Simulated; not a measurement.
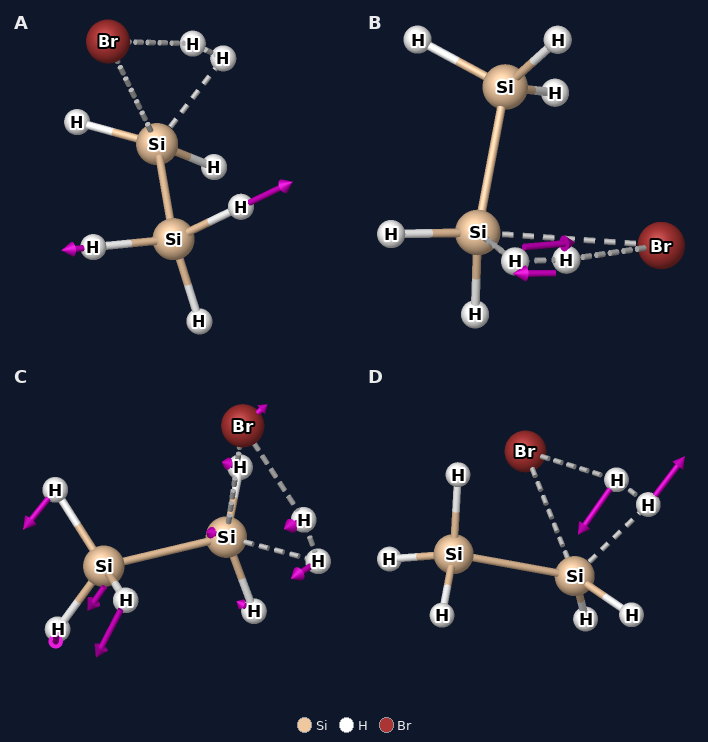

4 normal modes of one molecule or complex, as arrows. Broken sticks mark bonds that form or break. Harmonic vibrations computed with RKS PBE0-D4/def2-TZVP at a stationary point of the same level. It is a saddle point of order 1.

> Match the panels to the wavenumbers 102 cm⁻¹, 1450 cm⁻¹, 2250 cm⁻¹, 2727 cm⁻¹.

A: 2250 cm⁻¹
B: 2727 cm⁻¹
C: 102 cm⁻¹
D: 1450 cm⁻¹

The PBE0-D4/def2-TZVP vibrational analysis behind this (10 atoms in its input) took 96 s on 4 threads of Arm Neoverse V2. The host was shared, so the time is rough. The program was a development build.
